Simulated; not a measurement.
# Quasiparticle gap of BAs (honeycomb bilayer)

How far does one-shot GW move the PBE gap of BAs (honeycomb bilayer)?

Calculated with an electronic-structure code; PBE, then G0W0 on it, plane waves, PAW.

## (1) Set-up

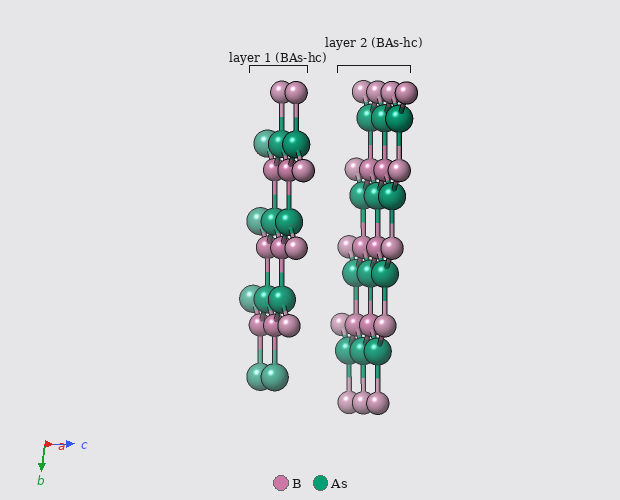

Start, viewed from the side, with the c axis across the page; boron pink, arsenic teal. 2×3×1 cells are drawn. Some periodic images of atoms are drawn too.

The cell holds 4 atoms: 2 B and 2 As. Cell: a = 3.372 Å, b = 3.372 Å, c = 30.500 Å, α = 90.0°, β = 90.0°, γ = 120.0°. Regions: layer 1 (BAs-hc), 2 atoms (1 B and 1 As); layer 2 (BAs-hc), 2 atoms (1 B and 1 As). Vacuum lies along c.

The structure was relaxed with PBE-D3(BJ). The runs that relaxed it are not among those shown. The Coulomb interaction is cut off across the vacuum.

## (2) Bands along the symmetry lines

Levels along a band path, at the cheap level, show where the edges lie and whether the meshes to come will hold them.

This step: DFT, PBE, plane waves, PAW; PAW set soft_1.

Input file input.yaml:

```yaml
crystal:
  lattice:
    - [3.3724150749, 0.0, 0.0]
    - [-1.6862075375, 2.920597127, 0.0]
    - [0.0, 0.0, 30.5]
  atoms:
    - { symbol: B, position: [0.3333333333, 0.6666666667, 0.4401952518] }
    - { symbol: As, position: [0.6666666667, 0.3333333333, 0.4402614248] }
    - { symbol: B, position: [0.3333333333, 0.6666666667, 0.5598047482] }
    - { symbol: As, position: [0.0, 0.0, 0.5597385752] }
  periodic: [true, true, false]
kpoints:
  mp_grid: { grid: [6, 6, 1] }
  band_path:
    path:
      - [0, 0, 0]
      - [0.5, 0, 0]
      - [0.3333333333333, 0.3333333333333, 0]
      - [0, 0, 0]
    npoints: 10
hamiltonian:
  xc: pbe
  pseudopotentials: { kind: paw, paw: { folder: soft_1 } }
scf:
  occupations: { method: fermi_dirac, width: 0.02 }
  n_extra_bands: 5
output:
  eigenvalues: true
  write_density: true
  write_potential: true
  elf: true
  volumetric_format: npy
```

On the command line:

```sh
> dft run input.yaml --threads 4 --pin off --max-ram 17510MiB --backend cpu --events-out ev --progress --plain --runs-dir out
```

Numbers of over 12 decimals in the logs are rounded to 6 here.

Log:

```text
scf.n_extra_bands = 5 over 18 filled bands (N_el = 36.0): the run solves 23 bands
Engine: dft, aarch64-unknown-linux-gnu
Pseudopotentials: kind: paw
Pseudopotential: B, paw, valence charge 3, recommended cutoff 420 eV (normal), soft_1/B.paw
Pseudopotential: As, paw, valence charge 15, recommended cutoff 420 eV (normal), soft_1/As.paw
Functional definition: PBE
  parameter kappa = 0.804
  parameter beta = 0.066725
  exchange = pbe_x(kappa = kappa, mu = beta*pi^2/3)
  correlation = pbe_c(beta = beta)
Crystal: 4 atoms, lattice volume = 300.409 Å³
Basis set: ecut = 420 eV, 5897 PW (Γ)
Bands: 23, of which v1, the nominal top of the filled ones, is band 18 counted from 1 (17 counted from 0)
Symmetry: 12 space group operations
Space group: P-3m1 (ITA 164), of the structure as read, at distance tolerance 6.7e-5 Å
k-points: 7 of 36
Non-local potential: B, projectors of the file, l = 0: 2, l = 1: 2, l = 2: 1
Non-local potential: As, projectors of the file, l = 0: 2, l = 1: 2, l = 2: 3, l = 3: 1
PAW form: soft (Blöchl's): semilocal exchange-correlation on the pseudo side does not see the compensation charge
PAW one-centre angular grid: B, 110 points (default); XC on 64 Gauss nodes
PAW one-centre angular grid: As, 590 points (default); XC on 64 Gauss nodes
Initial density: superposition of atomic densities (neutral atoms: chi_scale 0, normalization atom)
Initial wavefunctions: pseudopotential atomic-orbital guess
Functional: x = pbe(κ = 0.804, μ = 0.219515), c = pbe(β = 0.066725)
SCF iter   1: F=—  HF=-10023.902885 eV  |F-HF|=—  |Δ(HF+E_count)|=         —  Δρ=3.28e-2  dr2=4.43e0  ethr=3.10e-3  ⟨swp⟩=12.3  Hψ=1099  notcnv=0
preconditioner: auto → LDOS  [metal: Δε(μ)=0.000 eV  Ē_g=10.395 eV  σ=0.020 eV  W_gap=0.00  n_scr=18 (ndim 8)  ℏωp=8.6 eV  f_vac=0.729  D(μ)=2.78/eV (n_scr^D=12)  β→1.0]
SCF iter   2: F=—  HF=-10023.726224 eV  |F-HF|=—  |Δ(HF+E_count)|=   1.77e-1  Δρ=2.88e-2  dr2=3.58e0  ethr=3.10e-3  ⟨swp⟩=5.4  Hψ=412  notcnv=0  defer=6
preconditioner: auto → Resta (q_TF=auto, 1.916 Å⁻¹)  ε∞=1.7  [insulator: Δε(μ)=1.331 eV  Ē_g=10.111 eV  σ=0.020 eV  W_gap=1.00  n_scr=18 (ndim 8)  ℏωp=8.6 eV  f_vac=0.738  D(μ)=0.00/eV (n_scr^D=0)  ε∞_Penn≈1.7  vacuum switching on, ρ_ref=7.4e-3 e/Å³  β→0.5]
SCF iter   3: F=—  HF=-10022.631964 eV  |F-HF|=—  |Δ(HF+E_count)|=    1.09e0  Δρ=5.77e-3  dr2=6.57e-2  ethr=3.10e-3  ⟨swp⟩=4.0  Hψ=365  notcnv=0  defer=7
SCF iter   4: F=—  HF=-10022.635521 eV  |F-HF|=—  |Δ(HF+E_count)|=   3.56e-3  Δρ=1.49e-3  dr2=9.44e-3  ethr=1.82e-4  ⟨swp⟩=4.7  Hψ=398  notcnv=0  defer=6
SCF iter   5: F=—  HF=-10022.631507 eV  |F-HF|=—  |Δ(HF+E_count)|=   4.01e-3  Δρ=5.27e-4  dr2=1.15e-3  ethr=2.62e-5  ⟨swp⟩=3.1  Hψ=333  notcnv=0  defer=6
SCF iter   6: F=—  HF=-10022.631262 eV  |F-HF|=—  |Δ(HF+E_count)|=   2.45e-4  Δρ=1.64e-4  dr2=1.50e-4  ethr=3.19e-6  ⟨swp⟩=3.0  Hψ=273  notcnv=0  defer=6
SCF iter   7: F=—  HF=-10022.631262 eV  |F-HF|=—  |Δ(HF+E_count)|=   4.70e-7  Δρ=7.44e-5  dr2=2.84e-5  ethr=4.17e-7  ⟨swp⟩=3.0  Hψ=256  notcnv=0  defer=6
SCF iter   8: F=—  HF=-10022.631261 eV  |F-HF|=—  |Δ(HF+E_count)|=   5.55e-7  Δρ=1.42e-5  dr2=4.30e-7  ethr=7.88e-8  ⟨swp⟩=2.9  Hψ=272  notcnv=0  defer=6
SCF iter   9: F=—  HF=-10022.631262 eV  |F-HF|=—  |Δ(HF+E_count)|=   4.13e-7  Δρ=6.13e-6  dr2=1.66e-7  ethr=2.78e-10  ⟨swp⟩=15.0  Hψ=905  notcnv=0
SCF iter  10: F=-10022.631262 eV  HF=-10022.631262 eV  |F-HF|=6.00e-11  |Δ(HF+E_count)|=   4.05e-8  Δρ=7.08e-7  dr2=1.89e-9  ethr=2.78e-10  ⟨swp⟩=3.4  Hψ=316  notcnv=0
SCF 1 converged in 10 iterations: F = -10022.631262 eV  dr2 = 1.89e-9
  greatest PAW one-centre occupation: 0.999 electrons in one spin orbital (limit 2), on the As atom at site 3 (counted from 0), in its partial waves of l = 2
NSCF: frozen V_eff on 31 k-points
WARN: The output density's exchange-correlation potential varies sharply where the density is thin. Do not read a vacuum level from v_tot or v_xc, or from such a field of the output density. On a cell that repeats whose density bears no net charge and no dipole along the vacuum's axis use v_es (v_loc + v_h of the components); under efield.dipole_correction with no amplitude use v_es + v_field, which holds any externa [...]
SCF converged after 10 iterations
Free energy (F): -10022.631262 eV
Harris-Foulkes:  -10022.631262 eV  (|F-HF|=6.00e-11)
Internal energy: -10022.631199 eV  (E = F + TS)
E sigma→0 (E₀):  -10022.631230 eV
Entropy (-TS):   -0.000063 eV (-0.016 meV/atom)
Fermi energy:    -4.846827 eV
--- Per-component energies (eV) ---
  E_band       = -984.592191
  E_kinetic    = 289.409961
  E_local      = -69729.922138  (includes V_loc(G=0)·N_el)
  E_nonlocal   = -768.127198
  E_hartree    = 34838.415134
  E_xc         = -203.837413
  E_vxc        = -221.233555  (∫ρ·V_xc dr)
  E_paw        = -4184.390268  (= ΣΔE_a)
  E_vpaw       = -231.544830  (= ΣTr[D̂ρ^β])
  E_aug_tail   = 0.000001  (compensation charges beyond the density's cutoff)
  E_ewald      = 29735.820722
  E_smearing   = -0.000063  (= −TS)
  E_closure    = -0.000000  (closes the sum)
  Σ components = -10022.631262   (vs F -10022.631262, Δ=0.00e0)
--- Band table (eV; the first three rows and the last of 7) ---
  k-point 0: bands = [... 14 lower, -6.4846, -6.4846, -6.4440, -6.4440, -1.2509 (-1.2510°), -1.0586 (-1.0588°), -1.0328 (-1.0328°), -0.5605, ... 1 higher]
  k-point 1: bands = [... 14 lower, -8.4304, -7.7692, -7.2101, -7.1264, -1.3570 (-1.3570°), -1.1307 (-1.1307°), -0.7029 (-0.7031°), -0.1143, ... 1 higher]
  k-point 2: bands = [... 14 lower, -8.2089, -8.1051, -7.8109, -6.6176, -2.2517, -2.1222, -1.8554, -1.2104, ... 1 higher]
  k-point 6: bands = [... 14 lower, -10.9728, -10.9728, -4.9865, -4.9865, -4.7210, -3.6626, 1.2281, 1.2281, ... 1 higher]
  ° read free of the cell's end (the report's vacuum.weakly_bound_levels)
```

Run time: 2.9 s. Hardware: 4 threads of Arm Neoverse V1, shared host; peak memory 0.61 GiB.

In the SCF lines HF is the Harris–Foulkes energy and dr2 the Hartree energy of the density residual, in eV; the loop may stop once dr2 is under the threshold and the program's other checks hold. Hψ counts applications of the Hamiltonian.

Numbers from this step:

```yaml
filled_bands: 18
gap: 0.2655 eV
valence_top_at: K
conduction_bottom_at: K
least_direct_gap: 0.2655 eV
cell_height: 30.50 Å
thickness_between_outer_atoms: 3.648 Å
ionisation_potential_top_face: 4.986 eV
electron_affinity_top_face: 4.721 eV
```

The gap is direct, at (0.333, 0.333, 0.000).

Electronic bands along the path, in eV, zero at the top of the highest nominally filled band:

```
point  band 15  band 16  band 17  band 18  band 19  band 20  band 21  band 22
    Γ    -1.50    -1.50    -1.46    -1.46     3.74     3.93     3.95     4.43
    M    -3.61    -3.50    -1.23    -1.00     1.48     1.69     2.45     2.74
    K    -5.99    -5.99     0.00     0.00     0.27     1.32     6.21     6.21
    Γ    -1.50    -1.50    -1.46    -1.46     3.74     3.93     3.95     4.43
```

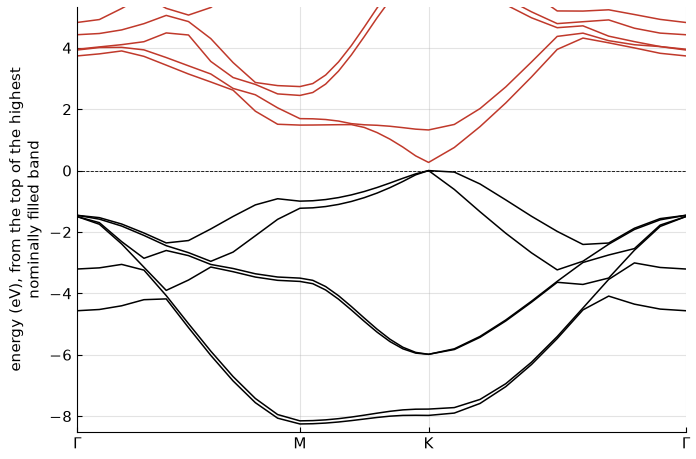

Electronic bands along the path; lines of filled and empty bands in two colours.

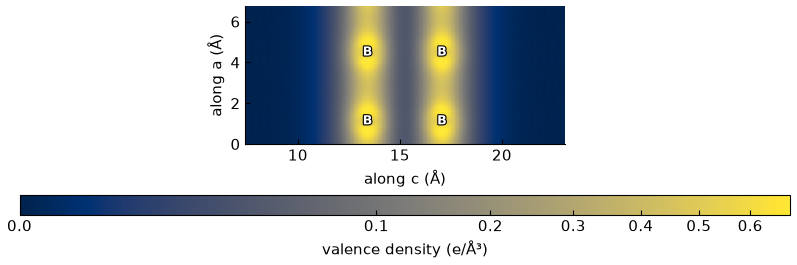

Valence density in the ca plane at fractional y = 0.667, with atoms of B within 0.2 Å of it. It is the smooth field of the valence electrons, not physical close to the nuclei. The colour scale is stretched toward low values. The far vacuum is left out of the map.

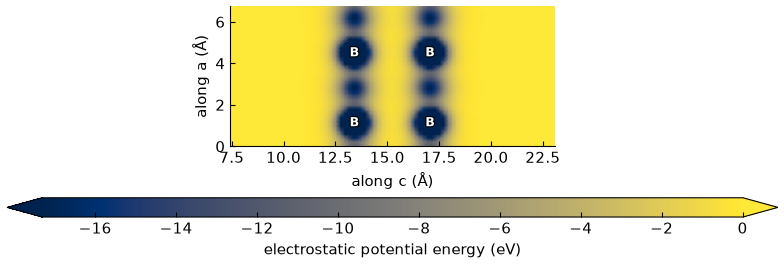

Electrostatic potential energy in the ca plane at fractional y = 0.667, with atoms of B within 0.2 Å of it. With pseudopotentials it is smooth inside the atoms' cores, unlike the true potential. The far vacuum is left out of the map.

## (3) G0W0 on the 6×6×1 mesh

Now the one-shot GW correction: screening in the RPA, then the self-energy of the levels asked for. This step takes PAW set soft_1 files.

This step: G0W0 on PBE, plane waves, PAW; PAW set soft_1.

input.yaml, the sections that differ from step 2:

```yaml
kpoints:
  mp_grid: { grid: [6, 6, 1] }
scf:
  occupations: { method: fixed }
  convergence: { dr2_threshold: 1.0e-10 }
gw:
  n_empty_bands: 443
  ecut_chi: 75.0
  qp_bands: [v2, c2]
  qp_kpoints: band_edges
  screening: { model: contour_deformation }
# crystal, hamiltonian: as in step 2
# output: removed
```

Log:

```text
[...]
Crystal: 4 atoms, lattice volume = 300.409 Å³
Basis set: ecut = 420 eV, 5897 PW (Γ)
Bands: 22, of which v1, the nominal top of the filled ones, is band 18 counted from 1 (17 counted from 0)
Symmetry: 12 space group operations
[...]
k-points: 7 of 36
[...]
SCF iter   1: F=—  HF=-10023.900137 eV  |F-HF|=—  |Δ(HF+E_count)|=         —  Δρ=3.27e-2  dr2=4.41e0  ethr=3.10e-3  ⟨swp⟩=6.4  Hψ=721  notcnv=0  defer=13
[...]
SCF iter  10: F=-10022.631253 eV  HF=-10022.631253 eV  |F-HF|=2.00e-11  |Δ(HF+E_count)|=  9.60e-10  Δρ=1.01e-7  dr2=2.56e-11  ethr=1.00e-12  ⟨swp⟩=12.9  Hψ=869  notcnv=0
SCF 1 converged in 10 iterations: F = -10022.631253 eV  dr2 = 2.56e-11
[...]
NSCF: frozen V_eff on 7 k-points
G₀W₀ screening: q 1/7
[... further progress lines ...]
SCF converged after 10 iterations
Free energy (F): -10022.631253 eV
[...]
Internal energy: -10022.631253 eV  (E = F + TS)
E sigma→0 (E₀):  -10022.631253 eV
Fermi energy:    -4.986431 eV
[...]
--- Band table (eV; the first three rows and the last of 7) ---
  k-point 0: bands = [... 14 lower, -6.4847, -6.4847, -6.4441, -6.4441, -1.2509 (-1.2510°), -1.0585 (-1.0587°), -1.0328, -0.5605]
  k-point 1: bands = [... 14 lower, -8.4304, -7.7691, -7.2101, -7.1264, -1.3570 (-1.3570°), -1.1307 (-1.1307°), -0.7029, -0.1143]
  k-point 2: bands = [... 14 lower, -8.2089, -8.1051, -7.8109, -6.6176, -2.2517, -2.1222, -1.8554, -1.2104]
  k-point 6: bands = [... 14 lower, -10.9728, -10.9728, -4.9864, -4.9864, -4.7211, -3.6627, 1.2281, 1.2281]
  ° read free of the cell's end (the report's vacuum.weakly_bound_levels)
--- G₀W₀: contour deformation, 8 samples at zero and on the imaginary axis and 2 off it, 36 q-points, 443 empty bands' worth ---
  eigenvalues of the whole cell's RPA ε∞ on this k-mesh (on a slab, of 1 + 4πα/V) = 1.1775, 164.5471, 164.5471; static W/v taken at q = 0 is 0.140611
  bands read: the sum over 461 bands ends inside a degenerate multiplet in 1 slot, whose members it reads at an even weight; the widest, k=6: bands 461 to 462 (counted from 1) at 1/2 each
  gw.qp_kpoints: band_edges: 5 of 7 stored k-points solved, in 1 pass; an edge of the gap read off the rows below is read off those points alone
    valence top: of the k-points left out ik 2 came nearest to being solved in a further pass, in band 18 (counted from 1, as in the quasiparticle table): it holds the edge there only if its correction is more favourable than any solved in that band by at least 1.631 eV; those differ by 0.045 eV
    conduction bottom: of the k-points left out ik 2 came nearest to being solved in a further pass, in band 19 (counted from 1, as in the quasiparticle table): it holds the edge there only if its correction is more favourable than any solved in that band by at least 2.469 eV; those differ by 0.301 eV
  `?` marks the rows in doubt; gw_qp.tsv's column doubts and the gw_qp event give each row's grounds
    ik  band        ε_KS         Σx   Σc(E_QP)       V_xc       Z   E_QP_lin       E_QP  E_QP is
     0    17     -6.4441   -17.6961     2.1562   -15.3857  0.6156    -6.6027    -6.5983  root
     0    18     -6.4441   -17.6961     2.1562   -15.3857  0.6156    -6.6027    -6.5983  root
     0    19     -1.2509    -6.0578    -3.8736   -10.0218  0.6327    -1.1592    -1.1606  root
     0    20     -1.0585    -6.2938    -3.9132   -10.3992  0.6418    -0.8604    -0.8664  root
     1    17     -7.2101   -17.5133     2.3920   -14.9521  0.5987    -7.3868    -7.3793  root ?
     1    18     -7.1264   -17.5807     2.3547   -15.0550  0.6073    -7.3030    -7.2975  root
     1    19     -1.3570    -8.7885    -4.7524   -13.8578  0.6115    -1.0180    -1.0400  root
     1    20     -1.1307    -9.0596    -4.8840   -14.2753  0.5927    -0.7759    -0.7989  root ?
     3    17     -6.2141   -13.1181     1.3432   -11.6284  0.5869    -6.3619    -6.3606  root ?
     3    18     -5.9827   -13.8198     1.4886   -12.1442  0.6009    -6.1777    -6.1696  root
     3    19     -3.5046    -7.1666    -3.7887   -10.9935  0.6117    -3.4663    -3.4664  root
     3    20     -3.2944    -8.3247    -3.5369   -11.8830  0.6135    -3.2715    -3.2730  root
     5    17     -6.6104   -13.2110     1.6071   -11.4235  0.5624    -6.7784    -6.7909  root ?
     5    18     -5.7012   -13.6753     1.1982   -12.3192  0.6092    -5.8638    -5.8591  root
     5    19     -3.3336    -7.7317    -3.6929   -11.4646  0.6100    -3.2933    -3.2935  root
     5    20     -2.7409    -7.9893    -4.0268   -12.0752  0.5864    -2.6816    -2.6820  root ?
     6    17     -4.9864   -13.6723     0.8197   -12.7103  0.6125    -5.1331    -5.1287  root
     6    18     -4.9864   -13.6723     0.8197   -12.7103  0.6125    -5.1331    -5.1287  root
     6    19     -4.7211    -7.7756    -3.0553   -10.8466  0.6203    -4.7054    -4.7054  root
     6    20     -3.6627    -7.7163    -3.7330   -11.5295  0.7244    -3.5924    -3.5825  root
```

Wall time 2.4 min (4 threads); peak memory 2.6 GiB; 9.4 min of CPU time.

Numbers from this step:

```
bands summed                                 : 461
plane waves in the screening matrix          : 469
q-points in the mesh                         : 36
G0W0 gap on the mesh                         : 0.4233 eV
k of the valence top                         : 0.3333, 0.3333, 0
k of the conduction bottom                   : 0.3333, 0.3333, 0
starting gap on the mesh                     : 0.2653 eV
Z at the valence top                         : 0.6125
Z at the conduction bottom                   : 0.6203
least direct G0W0 gap on the computed points : 0.4233 eV
```

The gap on the mesh goes from 0.27 eV to 0.42 eV, a correction of +0.16 eV. Between the two edge states, bare exchange in place of the xc potential would open the gap by 4.03 eV, and correlation takes back 3.88 eV.

Limits: finite bands, cutoff and mesh; coarse mesh for a sheet; no spin-orbit coupling. v1 is the top filled band, c1 the lowest empty one. Levels before and after the correction, in eV, zero at the valence-band top of each column:

```
           conduction bottom  valence top
Kohn-Sham               0.27         0.00
     G0W0               0.42         0.00
```

```
                           level  occupation  energy (eV)
Kohn-Sham  (0.333 0.333 0) v2-v1           2        0.000
Kohn-Sham     (0.333 0.333 0) c1           0        0.265
Kohn-Sham     (0.333 0.333 0) c2           0        1.324
     G0W0  (0.333 0.333 0) v2-v1           2        0.000
     G0W0     (0.333 0.333 0) c1           0        0.423
     G0W0     (0.333 0.333 0) c2           0        1.546
```

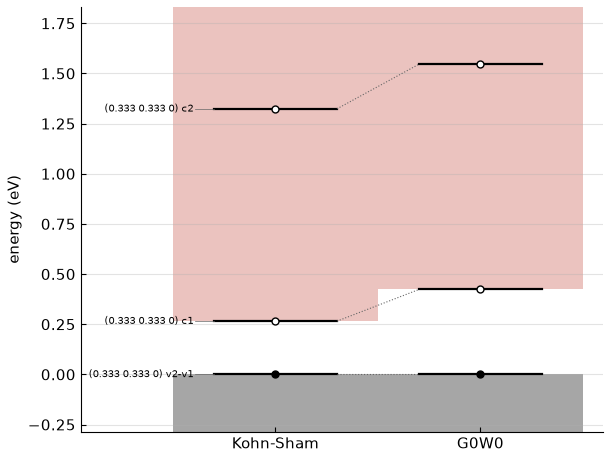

Levels before and after the correction. Shaded: valence and conduction bands. Filled marks are occupied levels, open marks empty ones.

[end of part 1 of 2]

[Paths, hosts, dates, memory and timing lines, banners, echoed tables and standing remarks are left out of the program output.]

[Logs are printed without paths, hosts, clocks, repeated set-up lines and the standing remarks that a program may print on its own settings, such as how far it seeks lower states.]

[Runs of the session that timed out or met a known fault of the program may be left out.]

[Cells called generated may have been cut or substituted from an entry of the Crystallography Open Database or the Materials Project.]

[Hosts, paths, dates, database ids (printed as entryN), source tags and the programs' standing remarks are cut or masked in the printed files.]
